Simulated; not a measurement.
# Ti4Pb: a trial structure relaxed, part 2 of 2

Where does this trial cell of Ti4Pb go when cell and atoms are let free?

DFT PBE, scalar-relativistic, plane waves, PAW. Earlier steps stand in the parts before.

### Step 5. Relaxation on the finer mesh

The end of the coarse run is made exact in the group found at a tolerance of 0.06 Å and reduced to its primitive cell.

input.yaml reads:

```yaml
crystal:
  lattice:
    - [4.6856290613, 0.0, 0.0]
    - [0.0, 4.6856290613, 0.0]
    - [0.0, 0.0, 4.6856290613]
  atoms:
    - { symbol: Ti, position: [0.0, 0.0, 0.0] }
    - { symbol: Ti, position: [0.5, 0.0, 0.0] }
    - { symbol: Ti, position: [0.0, 0.5, 0.0] }
    - { symbol: Ti, position: [0.0, 0.0, 0.5] }
    - { symbol: Pb, position: [0.5, 0.5, 0.5] }
basis:
  ecutwfc: 420
kpoints:
  mp_grid: { grid: [8, 8, 8] }
hamiltonian:
  xc: pbe
scf:
  occupations: { method: gaussian, width: 0.1 }
output:
  forces: true
  stress: true
  eigenvalues: true
  write_density: true
  write_potential: true
  elf: true
  volumetric_format: npy
relax:
  adjacent_minimum: "off"
  f_tol: 0.01
  max_steps: 80
  cell: { stress_tol: 0.05 }
```

Launch:

```sh
$ dft run input.yaml --threads 1 --pin off --max-ram 2560MiB --backend cpu --events-out ev --progress --plain --runs-dir out
```

Standard output:

```text
Warning: RAYON_NUM_THREADS=1 ignored (pool sized by the plan → 1); use --threads N
Engine: dft, aarch64-unknown-linux-gnu
Pseudopotentials: kind: paw
Pseudopotential: Ti, paw, valence charge 12, recommended cutoff 420 eV (normal), Ti.paw
Pseudopotential: Pb, paw, valence charge 14, recommended cutoff 420 eV (normal), Pb.paw
Functional definition: PBE
  parameter kappa = 0.804
  parameter beta = 0.06672455060314922
  exchange = pbe_x(kappa = kappa, mu = beta*pi^2/3)
  correlation = pbe_c(beta = beta)
Crystal: 5 atoms, lattice volume = 102.874 Å³
Basis set: ecut = 420 eV, 2007 PW (Γ), exchange–correlation on 64×64×64 points (8 copies of the dense FFT grid, shifted against one another)
Bands: 38, of which v1, the nominal top of the filled ones, is band 31 counted from 1 (30 counted from 0)
Symmetry: 48 space group operations
Space group: Pm-3m (ITA 221), of the structure as read, at distance tolerance 4.7e-5 Å
k-points: 35 of 512
Non-local potential: Ti, projectors of the file, l = 0: 3, l = 1: 2, l = 2: 3, l = 3: 1
Non-local potential: Pb, projectors of the file, l = 0: 2, l = 1: 2, l = 2: 2, l = 3: 2
PAW form: soft (Blöchl's): semilocal exchange-correlation on the pseudo side does not see the compensation charge
PAW one-centre angular grid: Ti, 590 points (default); XC on 64 Gauss nodes
PAW one-centre angular grid: Pb, 590 points (default); XC on 64 Gauss nodes
Initial density: superposition of atomic densities (neutral atoms: chi_scale 0, normalization atom), corrected by the library's trained network
Initial wavefunctions: pseudopotential atomic-orbital guess
Functional: x = pbe(κ = 0.804, μ = 0.2195149727645171), c = pbe(β = 0.06672455060314922)
SCF iter   1: F=—  HF=-21901.451309 eV  |F-HF|=—  |Δ(HF+E_count)|=         —  Δρ=6.28e-3  dr2=3.20e-2  ethr=1.77e-3  ⟨swp⟩=6.0  Hψ=5891  notcnv=0
preconditioner: auto → Kerker (q_TF=auto, 2.507 Å⁻¹)  [metal: Δε(μ)=0.015 eV  Ē_g=7.996 eV  σ=0.100 eV  W_gap=0.08  n_scr=26 (ndim 8)  ℏωp=20.1 eV  f_vac=0.000  D(μ)=11.48/eV (n_scr^D=170)]
SCF iter   2: F=—  HF=-21901.449625 eV  |F-HF|=—  |Δ(HF+E_count)|=   1.68e-3  Δρ=3.34e-3  dr2=6.01e-3  ethr=5.16e-5  ⟨swp⟩=1.7  Hψ=1712  notcnv=0  defer=5
SCF iter   3: F=—  HF=-21901.449702 eV  |F-HF|=—  |Δ(HF+E_count)|=   7.67e-5  Δρ=8.81e-4  dr2=8.46e-4  ethr=9.70e-6  ⟨swp⟩=2.5  Hψ=1931  notcnv=0  defer=5
SCF iter   4: F=—  HF=-21901.449723 eV  |F-HF|=—  |Δ(HF+E_count)|=   2.14e-5  Δρ=2.29e-4  dr2=6.22e-5  ethr=1.36e-6  ⟨swp⟩=2.0  Hψ=1527  notcnv=0  defer=5
SCF iter   5: F=—  HF=-21901.449850 eV  |F-HF|=—  |Δ(HF+E_count)|=   1.27e-4  Δρ=7.60e-5  dr2=7.38e-6  ethr=1.00e-7  ⟨swp⟩=1.9  Hψ=1525  notcnv=0  defer=5
SCF iter   6: F=—  HF=-21901.449850 eV  |F-HF|=—  |Δ(HF+E_count)|=   1.20e-7  Δρ=2.12e-5  dr2=7.53e-7  ethr=1.19e-8  ⟨swp⟩=2.0  Hψ=1536  notcnv=0  defer=5
SCF iter   7: F=—  HF=-21901.449850 eV  |F-HF|=—  |Δ(HF+E_count)|=   5.33e-8  Δρ=1.01e-5  dr2=1.49e-7  ethr=1.61e-10  ⟨swp⟩=13.3  Hψ=8965  notcnv=0
SCF iter   8: F=-21901.449850 eV  HF=-21901.449850 eV  |F-HF|=1.30e-9  |Δ(HF+E_count)|=   1.35e-8  Δρ=1.47e-6  dr2=2.35e-9  ethr=1.61e-10  ⟨swp⟩=8.9  Hψ=7916  notcnv=0
SCF 1 converged in 8 iterations: F = -21901.449850 eV  dr2 = 2.35e-9
relax step   1: F+E_penalty+E_count = -21901.44985013 eV  Δ(F+E_penalty+E_count) = +0.000e0 eV  max|allowed force component| = 3.639e-29 eV/Å  Δτ_max = 0.0000 Å  P = +0.917 GPa  Ω = 102.874 Å³  (8 SCF iters, dr2 threshold 1.00e-7 eV, accepted)
Crystal: 5 atoms, lattice volume = 103.902 Å³
Initial density: handed on by an earlier stage of this run
Initial wavefunctions: those handed on with the density
iter 1 solved again at ethr=3.19e-5 eV; its pass at ethr=3.10e-3 eV (dr2=1.98e-2 eV) is discarded
SCF iter   1: F=—  HF=-21901.455645 eV  |F-HF|=—  |Δ(HF+E_count)|=         —  Δρ=2.56e-3  dr2=1.87e-2  ethr=3.19e-5  ⟨swp⟩=1.0  Hψ=5759  notcnv=0
preconditioner: auto → Kerker (q_TF=auto, 2.503 Å⁻¹)  [metal: Δε(μ)=0.019 eV  Ē_g=7.988 eV  σ=0.100 eV  W_gap=0.11  n_scr=26 (ndim 8)  ℏωp=20.0 eV  f_vac=0.000  D(μ)=11.95/eV (n_scr^D=170)]
SCF iter   2: F=—  HF=-21901.453908 eV  |F-HF|=—  |Δ(HF+E_count)|=   1.74e-3  Δρ=8.39e-4  dr2=3.15e-3  ethr=3.02e-5  ⟨swp⟩=2.0  Hψ=1489  notcnv=0
SCF iter   3: F=—  HF=-21901.453380 eV  |F-HF|=—  |Δ(HF+E_count)|=   5.28e-4  Δρ=3.16e-4  dr2=3.70e-4  ethr=5.08e-6  ⟨swp⟩=2.0  Hψ=1584  notcnv=0
SCF iter   4: F=—  HF=-21901.453472 eV  |F-HF|=—  |Δ(HF+E_count)|=   9.18e-5  Δρ=9.32e-5  dr2=1.45e-5  ethr=5.96e-7  ⟨swp⟩=2.0  Hψ=1647  notcnv=0
SCF iter   5: F=—  HF=-21901.453470 eV  |F-HF|=—  |Δ(HF+E_count)|=   1.87e-6  Δρ=2.89e-5  dr2=8.55e-7  ethr=2.34e-8  ⟨swp⟩=2.0  Hψ=1684  notcnv=0
SCF iter   6: F=-21901.453470 eV  HF=-21901.453470 eV  |F-HF|=7.01e-9  |Δ(HF+E_count)|=   7.31e-8  Δρ=6.72e-6  dr2=5.34e-8  ethr=8.06e-10  ⟨swp⟩=11.3  Hψ=9100  notcnv=0
SCF 2 converged in 6 iterations: F = -21901.453470 eV  dr2 = 5.34e-8
relax step   2: F+E_penalty+E_count = -21901.45346994 eV  Δ(F+E_penalty+E_count) = -3.620e-3 eV  max|allowed force component| = 4.671e-29 eV/Å  Δτ_max = 0.0000 Å  P = +0.262 GPa  Ω = 103.902 Å³  energy of the carried Pulay correction = -1.457e-4 eV  (6 SCF iters, dr2 threshold 5.00e-7 eV, accepted)
Crystal: 5 atoms, lattice volume = 104.319 Å³
iter 1 solved again at ethr=5.19e-6 eV; its pass at ethr=3.10e-3 eV (dr2=3.22e-3 eV) is discarded
SCF iter   1: F=—  HF=-21901.453941 eV  |F-HF|=—  |Δ(HF+E_count)|=         —  Δρ=1.04e-3  dr2=3.06e-3  ethr=5.19e-6  ⟨swp⟩=1.0  Hψ=5582  notcnv=0
preconditioner: auto → Kerker (q_TF=auto, 2.502 Å⁻¹)  [metal: Δε(μ)=0.012 eV  Ē_g=7.961 eV  σ=0.100 eV  W_gap=0.07  n_scr=26 (ndim 8)  ℏωp=19.9 eV  f_vac=0.000  D(μ)=11.81/eV (n_scr^D=170)]
SCF iter   2: F=—  HF=-21901.453666 eV  |F-HF|=—  |Δ(HF+E_count)|=   2.75e-4  Δρ=3.36e-4  dr2=5.10e-4  ethr=4.93e-6  ⟨swp⟩=2.0  Hψ=1491  notcnv=0
SCF iter   3: F=—  HF=-21901.453577 eV  |F-HF|=—  |Δ(HF+E_count)|=   8.84e-5  Δρ=1.27e-4  dr2=6.09e-5  ethr=8.23e-7  ⟨swp⟩=2.0  Hψ=1583  notcnv=0
SCF iter   4: F=—  HF=-21901.453758 eV  |F-HF|=—  |Δ(HF+E_count)|=   1.80e-4  Δρ=3.73e-5  dr2=2.36e-6  ethr=9.82e-8  ⟨swp⟩=2.0  Hψ=1645  notcnv=0
iter 5 did not close the SCF: its close was put off for the readings that it lacked (scf_convergence_deferred on its scf_iter line)
SCF iter   5: F=-21901.453757 eV  HF=-21901.453757 eV  |F-HF|=7.23e-8  |Δ(HF+E_count)|=   2.98e-7  Δρ=1.16e-5  dr2=1.36e-7  ethr=3.80e-9  ⟨swp⟩=2.0  Hψ=1685  notcnv=0
SCF iter   6: F=-21901.453757 eV  HF=-21901.453757 eV  |F-HF|=1.14e-9  |Δ(HF+E_count)|=   1.06e-8  Δρ=2.77e-6  dr2=9.08e-9  ethr=2.19e-10  ⟨swp⟩=6.5  Hψ=8175  notcnv=0
SCF 3 converged in 6 iterations: F = -21901.453757 eV  dr2 = 9.08e-9
relax step   3: F+E_penalty+E_count = -21901.45375742 eV  Δ(F+E_penalty+E_count) = -2.875e-4 eV  max|allowed force component| = 1.292e-29 eV/Å  Δτ_max = 0.0000 Å  P = +0.005 GPa  Ω = 104.319 Å³  energy of the carried Pulay correction = -2.045e-4 eV  (6 SCF iters, dr2 threshold 1.72e-7 eV, accepted)
Initial wavefunctions: pseudopotential atomic-orbital guess (no wavefunctions were taken with the density)
iter 1 solved again at ethr=1.74e-7 eV; its pass at ethr=3.10e-3 eV (dr2=1.08e-4 eV) is discarded
SCF iter   1: F=—  HF=-21901.453756 eV  |F-HF|=—  |Δ(HF+E_count)|=         —  Δρ=1.61e-5  dr2=5.28e-8  ethr=1.74e-7  ⟨swp⟩=3.5  Hψ=8941  notcnv=0
eigensolver tolerance schedule: the retry pair's looser diagonalisation over-reported the residual by 2045.65 of it (diagonalisation noise at 0.13 of the residual, at the tolerance the schedule requests for it); recorded, not acted on — ethr = c·dr2/N_el stays at c = 1.0e-1
preconditioner: auto → Kerker (q_TF=auto, 2.502 Å⁻¹)  [metal: Δε(μ)=0.012 eV  Ē_g=7.935 eV  σ=0.100 eV  W_gap=0.07  n_scr=26 (ndim 8)  ℏωp=19.9 eV  f_vac=0.000  D(μ)=11.71/eV (n_scr^D=170)]
SCF iter   2: F=—  HF=-21901.453946 eV  |F-HF|=—  |Δ(HF+E_count)|=   1.90e-4  Δρ=8.15e-6  dr2=1.24e-8  ethr=8.51e-11  ⟨swp⟩=2.8  Hψ=2583  notcnv=0
SCF iter   3: F=—  HF=-21901.453946 eV  |F-HF|=—  |Δ(HF+E_count)|=   3.97e-8  Δρ=1.87e-6  dr2=2.24e-9  ethr=2.00e-11  ⟨swp⟩=2.2  Hψ=1923  notcnv=0
SCF iter   4: F=—  HF=-21901.453946 eV  |F-HF|=—  |Δ(HF+E_count)|=   1.19e-9  Δρ=5.63e-7  dr2=4.07e-10  ethr=3.61e-12  ⟨swp⟩=2.0  Hψ=1647  notcnv=0
iter 5 did not close the SCF: its close was put off for the readings that it lacked (scf_convergence_deferred on its scf_iter line)
SCF iter   5: F=-21901.453946 eV  HF=-21901.453946 eV  |F-HF|=1.46e-11  |Δ(HF+E_count)|=  2.18e-11  Δρ=1.72e-7  dr2=4.62e-11  ethr=1.00e-12  ⟨swp⟩=2.0  Hψ=1464  notcnv=0
SCF iter   6: F=-21901.453946 eV  HF=-21901.453946 eV  |F-HF|=3.64e-12  |Δ(HF+E_count)|=  3.64e-12  Δρ=5.37e-8  dr2=3.89e-12  ethr=1.00e-12  ⟨swp⟩=5.7  Hψ=5933  notcnv=0
SCF 4 converged in 6 iterations: F = -21901.453946 eV  dr2 = 3.89e-12
relax step   4: F+E_penalty+E_count = -21901.45394608 eV  Δ(F+E_penalty+E_count) = -1.887e-4 eV  max|allowed force component| = 2.614e-29 eV/Å  Δτ_max = 0.0000 Å  P = +0.003 GPa  Ω = 104.319 Å³  stress off target by 3.00e-3 GPa  SCF on the basis re-selected at this cell (its energy is not comparable with the rows above)  (6 SCF iters)
basis re-selected at this cell: Δ(F+E_penalty+E_count) = -1.887e-4 eV, ΔP = -0.002 GPa vs the last step (what re-selecting the basis moved, of the pressure what is left beyond the Pulay correction that the steps carried, after the strain that the cell walked since its last selection, with what the two solves' SCF thresholds leave and, on support functions, any second-order correction that the steps lacked; it is no measure of the basis error at this ecutwfc). This SCF's stress stands 3.00e-3 GPa from its target on what of the cell is left free (relax.cell.stress_tol is 5.00e-2 GPa) and its largest allowed force component is 2.61e-29 eV/Å (relax.f_tol is 1.00e-2 eV/Å): within both
SCF converged after 6 iterations
Free energy (F): -21901.453946 eV
Harris-Foulkes:  -21901.453946 eV  (|F-HF|=3.64e-12)
Internal energy: -21901.395410 eV  (E = F + TS)
E sigma→0 (E₀):  -21901.424678 eV
Entropy (-TS):   -0.058536 eV (-11.707 meV/atom)
Fermi energy:    11.873373 eV
--- Per-component energies (eV) ---
  E_band       = -714.499070
  E_kinetic    = 1390.567087
  E_local      = -4981.557724  (includes V_loc(G=0)·N_el)
  E_nonlocal   = 393.279471
  E_hartree    = 2069.243563
  E_xc         = -608.793803
  E_vxc        = -618.336323  (∫ρ·V_xc dr)
  E_paw        = -14607.341436  (= ΣΔE_a)
  E_vpaw       = -1036.939316  (= ΣTr[D̂ρ^β])
  E_aug_tail   = 0.000519  (compensation charges beyond the density's cutoff)
  E_ewald      = -5556.793088
  E_smearing   = -0.058536  (= −TS)
  E_closure    = 0.000000  (closes the sum)
  Σ components = -21901.453946   (vs F -21901.453946, Δ=0.00e0)
--- Forces (eV/Å), atoms counted from 1 ---
  atom   1  Ti    -0.00000000     0.00000000    -0.00000000
  atom   2  Ti    -0.00000000     0.00000000     0.00000000
  atom   3  Ti    -0.00000000     0.00000000    -0.00000000
  atom   4  Ti     0.00000000    -0.00000000     0.00000000
  atom   5  Pb    -0.00000000     0.00000000     0.00000000
  max |Σ_I F_I| component: 3.76e-29 eV/Å
--- Stress (GPa, compression-positive) ---
        0.003004       0.000000      -0.000000
        0.000000       0.003004       0.000000
       -0.000000       0.000000       0.003004
  P = ⅓ Tr σ = 0.0030 GPa (0.030 kbar)
--- Band table (eV; the first three rows and the last of 35) ---
  k-point 0: bands = ["-45.0518", "-44.9584", "-44.9584", "-43.5031", "-21.7583", "-21.7583", "-21.7583", "-21.3327", "-21.3327", "-21.3327", "-21.3054", "-21.3054", "-21.3054", "-19.3982", "-19.3982", "-19.3982", "-4.6550", "-4.6550", "-4.6487", "-4.6487", "-4.6487", "2.7219", "9.2504", "9.5647", "9.5647", "9.5647", "10.2935", "10.2935", "11.1888", "11.1888", "11.2786", "11.2786", "11.2786", "13.0318", "13.0318", "13.0318", "13.1744", "14.1220"]
  k-point 1: bands = ["-45.0479", "-44.9594", "-44.9584", "-43.5071", "-21.7548", "-21.7548", "-21.7009", "-21.3335", "-21.3335", "-21.3329", "-21.3078", "-21.3078", "-21.3024", "-19.4709", "-19.3990", "-19.3990", "-4.6545", "-4.6522", "-4.6486", "-4.6486", "-4.6486", "2.7941", "9.0487", "9.5811", "9.5872", "9.5872", "10.2165", "10.3362", "10.8223", "11.2377", "11.2805", "11.2805", "11.8019", "12.9901", "13.1205", "13.1205", "13.3791", "14.0364"]
  k-point 2: bands = ["-45.0380", "-44.9624", "-44.9584", "-43.5167", "-21.7460", "-21.7460", "-21.5520", "-21.3365", "-21.3365", "-21.3334", "-21.3129", "-21.3129", "-21.2861", "-19.6656", "-19.4011", "-19.4011", "-4.6531", "-4.6483", "-4.6482", "-4.6482", "-4.6454", "2.9864", "8.3297", "9.6220", "9.6290", "9.6290", "10.3576", "10.4318", "10.9623", "11.3656", "11.3656", "11.3967", "12.2082", "12.8893", "13.0992", "13.0992", "13.4494", "13.7810"]
  k-point 34: bands = ["-44.9683", "-44.9683", "-44.9683", "-43.5893", "-21.3981", "-21.3981", "-21.3981", "-21.2907", "-21.2907", "-21.2907", "-21.1973", "-21.1050", "-21.1050", "-20.0604", "-20.0604", "-20.0604", "-4.6575", "-4.6575", "-4.6575", "-4.6264", "-4.6264", "3.8209", "9.4256", "9.4256", "9.4256", "10.1886", "10.1886", "10.1886", "12.1362", "12.2780", "12.2780", "12.2780", "13.1268", "13.1268", "13.1268", "13.1329", "13.4110", "13.4110"]
--- Relaxed structure (3 steps of the walk, 3 accepted, 1 SCFs on fresh bases) ---
  F+E_penalty+E_count = -21901.45394608 eV   max|allowed force component| = 2.614e-29 eV/Å   (the final SCF, on the basis selected at the relaxed cell)
  cell:  # Å, volume = 104.3192 Å³
    - [4.707475563824957, 4.895071941984224e-34, 2.8888949165808538e-34]
    - [4.895071941984224e-34, 4.707475563824957, 0.0]
    - [2.8888949165808538e-34, 0.0, 4.707475563824957]
  atoms:
    - { symbol: Ti, position: [-5.1378638798069295e-37, 4.5491503026276594e-38, 2.6759707683625976e-38] }
    - { symbol: Ti, position: [0.5, 7.22512107267259e-38, 8.027912311567413e-38] }
    - { symbol: Ti, position: [-5.137863880616857e-37, 0.5, 5.351941540588092e-38] }
    - { symbol: Ti, position: [-5.137863880056165e-37, -3.47876201903321e-38, 0.5] }
    - { symbol: Pb, position: [0.5, 0.5, 0.5] }
```

Run time: 32 s. Hardware: 1 thread of Arm Neoverse V2, shared host; peak memory 0.43 GiB.

Relaxation path:

| step | energy from step 1 (eV/cell) | largest force component (eV/Å) | pressure (GPa) | volume (Å³) |
| --- | --- | --- | --- | --- |
| 1 | 0.0000 | 0.0000 | 0.92 | 102.87 |
| 2 | -0.0036 | 0.0000 | 0.26 | 103.90 |
| 3 | -0.0039 | 0.0000 | 0.00 | 104.32 |
| 4 | -0.0041 | 0.0000 | 0.00 | 104.32 |

Step 1 is the start. Step 4 repeats the geometry before it on a plane-wave basis chosen anew for that cell, so its energy need not be comparable with the rows above.

|  | before | after | change |
| --- | --- | --- | --- |
| a (Å) | 4.686 | 4.707 | +0.5 % |
| b (Å) | 4.686 | 4.707 | +0.5 % |
| c (Å) | 4.686 | 4.707 | +0.5 % |
| volume (Å³/atom) | 20.57 | 20.86 | +1.4 % |
| shortest distance (Å) | 2.343 | 2.354 | +0.5 % |
| space group (0.01 Å) | Pm-3m | Pm-3m | same |

The run keeps the 48 symmetry operations of the start, so it could not have lowered the symmetry.

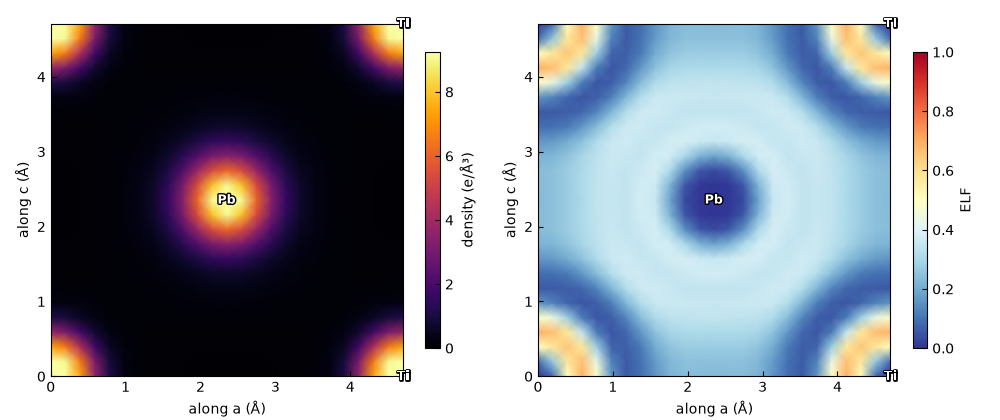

Density (left) and ELF (right) in a lattice plane of the grid's cell (edges 4.71 and 4.71 Å, at 0.500 of the third edge), which holds Ti and Pb. Only atoms in the plane are labelled; the density scale stops at 9.25 e/Å³. Both are smooth fields of the valence electrons: close to the nuclei they are not physical.

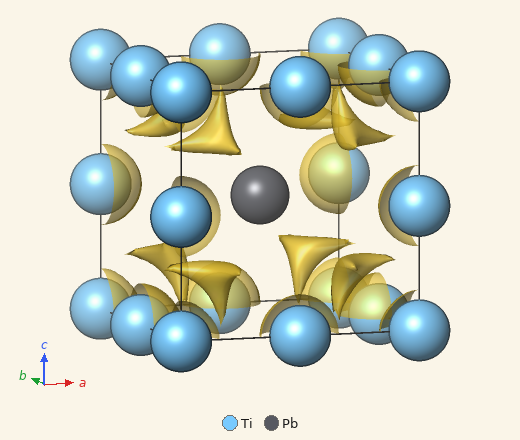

Surface of ELF = 0.49, drawn in one cell.

Outside the cores ELF peaks at 0.55 between the atoms, 1.7 Å from Ti.

### Step 6. What came out

What follows sums up all 2 parts. Changes of volume or cell count from the first structure of part 1.

| quantity | value |
| --- | --- |
| symmetry at the end (tolerance 0.05 Å) | space group Pm-3m (No. 221) |
| conventional cell | a = 4.707 Å, b = 4.707 Å, c = 4.707 Å, α = 90.00°, β = 90.00°, γ = 90.00° |
| volume | 20.86 Å³/atom |
| energy over the elements | +0.73 eV/atom |
| gap on the mesh | none (metal) |

What this shows: The space group Pm-3m (No. 221) is kept, and the volume per atom grows by 10.0 % from the first guess. With a positive formation energy it can't be a ground state. No finished test with a distortion of lower symmetry is shown, so the end may be a saddle point. Spin-orbit coupling is left out for Pb. Other magnetic orders were not searched.
